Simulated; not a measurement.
# Single-point calculation, with input and output: Ru

System: Ru (Pm-3m, 1 atom in the cell).
Method: DFT, RPBE, plane waves, PAW, no spin polarisation.

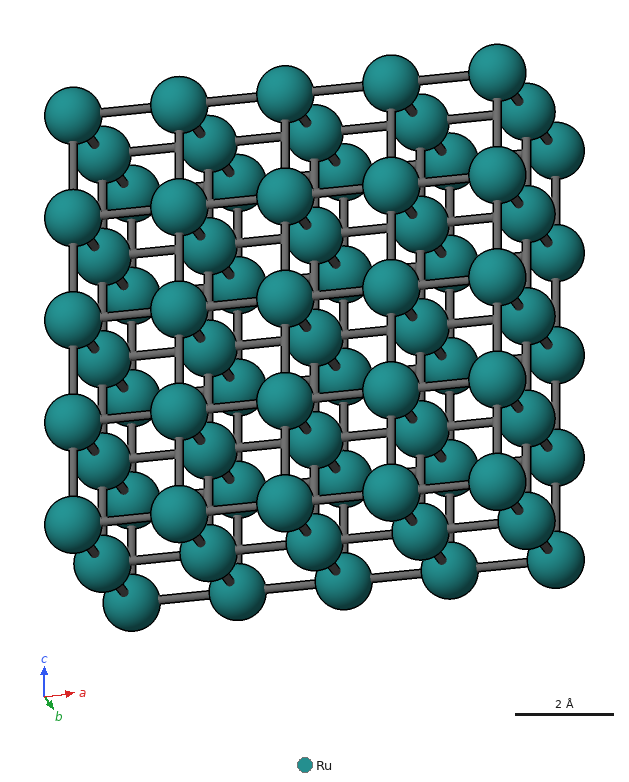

The structure as given in the input (ball-and-stick view of the cell of the calculation, repeated 4 × 2 × 4, seen at an oblique angle). An atom can appear more than once, as a periodic image.

## Input file
```yaml
crystal:
  lattice:
    - [2.2540683885, 0.0, 0.0]
    - [0.0, 2.2540683885, 0.0]
    - [0.0, 0.0, 2.2540683885]
  atoms:
    - { symbol: Ru, position: [0.0, 0.0, 0.0] }
kpoints:
  mp_grid: { grid: [15, 15, 15] }
scf:
  occupations: { method: fermi_dirac, width: 0.1 }
hamiltonian:
  xc: rpbe
  pseudopotentials: { kind: paw }
output:
  forces: true
  stress: true
  eigenvalues: true
  write_density: true
  write_potential: true
  elf: true
  volumetric_format: npy
basis:
  ecutwfc: 800
  xc_grid: 2
```

Run as:
```bash
dft run input.yaml --threads 1 --pin off --max-ram 2048MiB --backend cpu --events-out ev --progress --plain --runs-dir out
```

## Log
```
Engine: dft, x86_64-unknown-linux-gnu
Pseudopotentials: kind: paw
Pseudopotential: Ru, paw, valence charge 16, recommended cutoff 420 eV (normal), Ru.paw
Functional definition: RPBE
  parameter kappa = 0.804
  parameter beta = 0.06672455060314922
  exchange = rpbe_x(kappa = kappa, mu = beta*pi^2/3)
  correlation = pbe_c(beta = beta)
Crystal: 1 atoms, lattice volume = 11.453 Å³
Basis set: ecut = 800 eV, 619 PW (Γ), exchange–correlation on 48×48×48 points (8 copies of the dense FFT grid, shifted against one another)
Bands: 12, of which v1, the nominal top of the filled ones, is band 8 counted from 1 (7 counted from 0)
Symmetry: 48 space group operations
Space group: Pm-3m (ITA 221), of the structure as read, at distance tolerance 2.3e-5 Å
k-points: 120 of 3375
Non-local potential: Ru, projectors of the file, l = 0: 3, l = 1: 2, l = 2: 2, l = 3: 1
PAW form: soft (Blöchl's): semilocal exchange-correlation on the pseudo side does not see the compensation charge
PAW frozen core: Ru, regenerated for the run's functional, and the local potential with it (the file was generated under x = pbe(κ = 0.804, μ = 0.2195149727645171), c = pbe(β = 0.06672455060314922))
PAW one-centre angular grid: Ru, 590 points (default); XC on 64 Gauss nodes
Initial density: superposition of atomic densities (neutral atoms: chi_scale 0, normalization atom), corrected by the library's trained network
Initial wavefunctions: pseudopotential atomic-orbital guess
Functional: x = rpbe, c = pbe(β = 0.06672455060314922)
SCF iter   1: F=—  HF=-5883.256621 eV  |F-HF|=—  |Δ(HF+E_count)|=         —  Δρ=1.85e-2  dr2=1.74e-2  ethr=1.77e-3  ⟨swp⟩=5.1  Hψ=8446  notcnv=0
preconditioner: auto → none  [metal: Δε(μ)=0.014 eV  Ē_g=13.542 eV  σ=0.100 eV  W_gap=0.03  n_scr=6 (ndim 8)  ℏωp=31.0 eV  f_vac=0.000  D(μ)=1.00/eV (n_scr^D=18)  sad-step TF]
SCF iter   2: F=—  HF=-5883.246058 eV  |F-HF|=—  |Δ(HF+E_count)|=   1.06e-2  Δρ=9.97e-3  dr2=5.06e-3  ethr=1.08e-4  ⟨swp⟩=1.0  Hψ=2401  notcnv=0
SCF iter   3: F=—  HF=-5883.245658 eV  |F-HF|=—  |Δ(HF+E_count)|=   4.00e-4  Δρ=8.48e-4  dr2=4.38e-5  ethr=3.16e-5  ⟨swp⟩=2.0  Hψ=2361  notcnv=0
SCF iter   4: F=—  HF=-5883.245713 eV  |F-HF|=—  |Δ(HF+E_count)|=   5.52e-5  Δρ=2.65e-4  dr2=6.35e-6  ethr=2.74e-7  ⟨swp⟩=2.0  Hψ=2403  notcnv=0
iter 5 did not close the SCF: its close was put off for the readings that it lacked (scf_convergence_deferred on its scf_iter line)
SCF iter   5: F=-5883.245711 eV  HF=-5883.245711 eV  |F-HF|=1.43e-8  |Δ(HF+E_count)|=   1.81e-6  Δρ=4.01e-5  dr2=4.97e-8  ethr=3.97e-8  ⟨swp⟩=2.8  Hψ=2345  notcnv=0
SCF iter   6: F=-5883.245711 eV  HF=-5883.245711 eV  |F-HF|=2.73e-11  |Δ(HF+E_count)|=   2.54e-8  Δρ=2.11e-6  dr2=8.36e-11  ethr=3.11e-10  ⟨swp⟩=6.2  Hψ=9130  notcnv=0
SCF 1 converged in 6 iterations: F = -5883.245711 eV  dr2 = 8.36e-11
  greatest PAW one-centre occupation: 0.999 electrons in one spin orbital (limit 2), on the Ru atom at site 0 (counted from 0), in its partial waves of l = 0
SCF converged after 6 iterations
Free energy (F): -5883.245711 eV
Harris-Foulkes:  -5883.245711 eV  (|F-HF|=2.73e-11)
Internal energy: -5883.213910 eV  (E = F + TS)
E sigma→0 (E₀):  -5883.229811 eV
Entropy (-TS):   -0.031801 eV (-31.801 meV/atom)
Fermi energy:    29.314119 eV
--- Per-component energies (eV) ---
  E_band       = 24.773807
  E_kinetic    = 531.780417
  E_local      = -1169.915692  (includes V_loc(G=0)·N_el)
  E_nonlocal   = 348.586249
  E_hartree    = 392.393130
  E_xc         = -194.824320
  E_vxc        = -244.813862  (∫ρ·V_xc dr)
  E_paw        = -3471.071744  (= ΣΔE_a)
  E_vpaw       = -225.649625  (= ΣTr[D̂ρ^β])
  E_aug_tail   = 0.000046  (compensation charges beyond the density's cutoff)
  E_ewald      = -2320.061799
  E_core_change = -0.100197  (= ΣΔE_core)
  E_smearing   = -0.031801  (= −TS)
  E_closure    = 0.000000  (closes the sum)
  Σ components = -5883.245711   (vs F -5883.245711, Δ=0.00e0)
--- Forces (eV/Å), atoms counted from 1 ---
  atom   1  Ru     0.00000000     0.00000000     0.00000000
  max |Σ_I F_I| component: 5.96e-32 eV/Å
--- Stress (GPa, compression-positive) ---
      156.885991      -0.000000       0.000000
        0.000000     156.885991       0.000000
        0.000000       0.000000     156.885991
  P = ⅓ Tr σ = 156.8860 GPa (1568.860 kbar)
--- Band table (eV; the first three rows and the last of 120) ---
  k-point 0: bands = ["-44.7552", "-13.2716", "-13.2716", "-13.2716", "20.3111", "21.0966", "21.0966", "31.9686", "31.9686", "31.9686", "48.3248", "48.3248"]
  k-point 1: bands = ["-44.7370", "-13.4012", "-13.2605", "-13.2605", "20.4851", "21.1425", "21.3476", "31.7115", "31.7115", "31.9875", "47.4336", "48.6854"]
  k-point 2: bands = ["-44.6854", "-13.7604", "-13.2292", "-13.2292", "20.8626", "21.2744", "22.1919", "31.0357", "31.0357", "32.0414", "45.5121", "49.6503"]
  k-point 119: bands = ["-43.5111", "-15.1769", "-15.1738", "-15.1738", "21.7216", "21.8046", "21.8046", "35.0483", "35.0483", "37.2011", "45.9417", "46.8881"]
```

## File rho_z.tsv
```
# z_ang	rho[e/angstrom^3]
# format = dft-planar-average/11
# lattice	2.254068388	0.000000000	0.000000000
# lattice	0.000000000	2.254068388	0.000000000
# lattice	0.000000000	0.000000000	2.254068388
# sites	1
# site	44	0.000000000	0.000000000	0.000000000
0.000000	2.777817e0
0.093920	2.719799e0
0.187839	2.549654e0
0.281759	2.280965e0
0.375678	1.940258e0
0.469598	1.567213e0
0.563517	1.207629e0
0.657437	9.013216e-1
0.751356	6.713423e-1
0.845276	5.205542e-1
0.939195	4.349703e-1
1.033115	3.925776e-1
1.127034	3.793375e-1
1.220954	3.925776e-1
1.314873	4.349703e-1
1.408793	5.205542e-1
1.502712	6.713423e-1
1.596632	9.013216e-1
1.690551	1.207629e0
1.784471	1.567213e0
1.878390	1.940258e0
1.972310	2.280965e0
2.066229	2.549654e0
2.160149	2.719799e0
```

## File v_z.tsv
```
# z_ang	v_es[eV]	v_tot[eV]
# format = dft-planar-average/11
# xc	rpbe
# density_cutoff_ev	3200
# datasets	Ru=:simpson_from_first_knot:soft:shift=349462
# lattice	2.254068388	0.000000000	0.000000000
# lattice	0.000000000	2.254068388	0.000000000
# lattice	0.000000000	0.000000000	2.254068388
# sites	1
# site	44	0.000000000	0.000000000	0.000000000
0.000000	-7.478244e0	-2.564863e1
0.093920	-6.810124e0	-2.488277e1
0.187839	-4.860472e0	-2.264069e1
0.281759	-1.783712e0	-1.906658e1
0.375678	2.183032e0	-1.440846e1
0.469598	6.733350e0	-8.999344e0
0.563517	1.149570e1	-3.262365e0
0.657437	1.605177e1	2.300865e0
0.751356	1.998608e1	7.177795e0
0.845276	2.297786e1	1.092512e1
0.939195	2.490425e1	1.331869e1
1.033115	2.589841e1	1.443879e1
1.127034	2.619945e1	1.471413e1
1.220954	2.589841e1	1.443879e1
1.314873	2.490425e1	1.331869e1
1.408793	2.297786e1	1.092512e1
1.502712	1.998608e1	7.177795e0
1.596632	1.605177e1	2.300865e0
1.690551	1.149570e1	-3.262365e0
1.784471	6.733350e0	-8.999344e0
1.878390	2.183032e0	-1.440846e1
1.972310	-1.783712e0	-1.906658e1
2.066229	-4.860472e0	-2.264069e1
2.160149	-6.810124e0	-2.488277e1
```

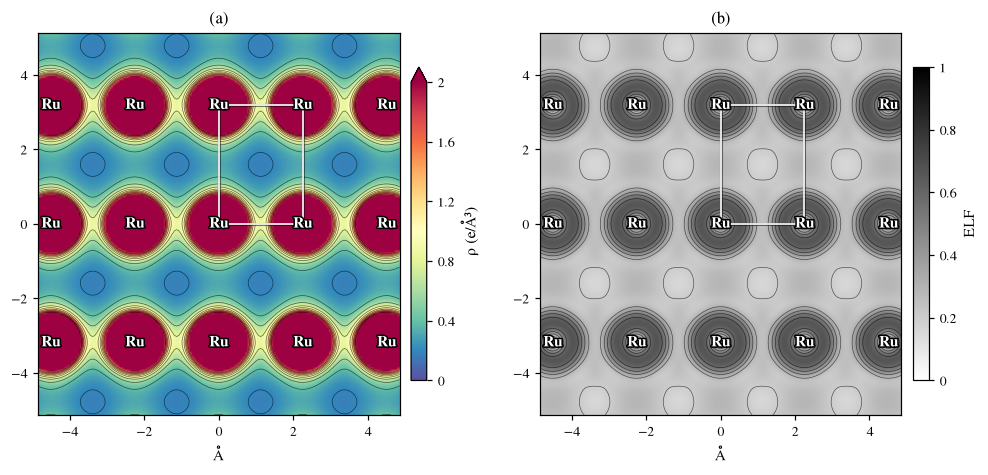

(a) valence pseudo-density; (b) electron localisation function on the (110) plane of the conventional cell. The section cuts through Ru sites. Ru–Ru (2.25 Å): ρ at the midpoint is about 0.84 e/Å³; the ELF is about 0.25 at the midpoint; no shared electron pair. Away from the nuclei the density in this plane falls to 0.18 e/Å³ at its lowest. The strong features right at Ru lie inside the PAW spheres (semicore, d or f shells) and say nothing about bonding. The fields are those of the smooth PAW valence density.

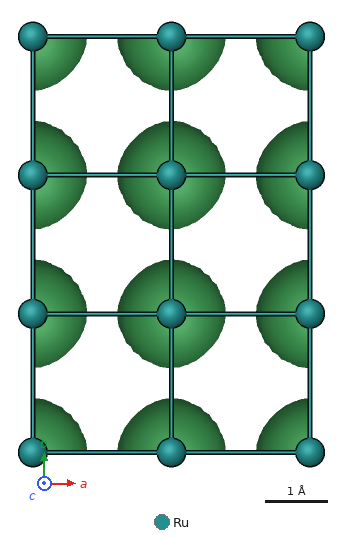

Isosurface of the valence pseudo-density at 1.5 e/Å³ (green), seen along the c axis. Sticks mark near contacts. The outline is the cell set on symmetry axes. At this value the density breaks into separate islands; it holds about 70 % of the electrons treated as valence (semicore included). It is pinched off along the Ru–Ru (2.25 Å) contacts. On the grid the lowest density along these lines, outside the cores, is 0.84 e/Å³ (Ru–Ru, 2.25 Å).

## Results in brief

| quantity | value |
| --- | --- |
| outcome | converged |
| space group (tolerance 0.01 Å) | Pm-3m (221) |
| electrons treated | 16 |
| free energy | −5883.2457 eV |
| Fermi energy | 29.314 eV |
| pressure | 156.89 GPa |
| largest force (length of the vector) | under 0.001 eV/Å |
| hardware | 1 thread of Intel Xeon @ 2.50GHz (Skylake/Cascade Lake), 32 GiB of memory available, shared host |
| wall time | 3 s |
| peak memory | 0.37 GiB |

## Notes

Settings chosen away from the usual ones: hamiltonian.xc = "rpbe", basis.xc_grid = 2. The cell is under a pressure of 157 GPa at this level, so it is not at its equilibrium volume.
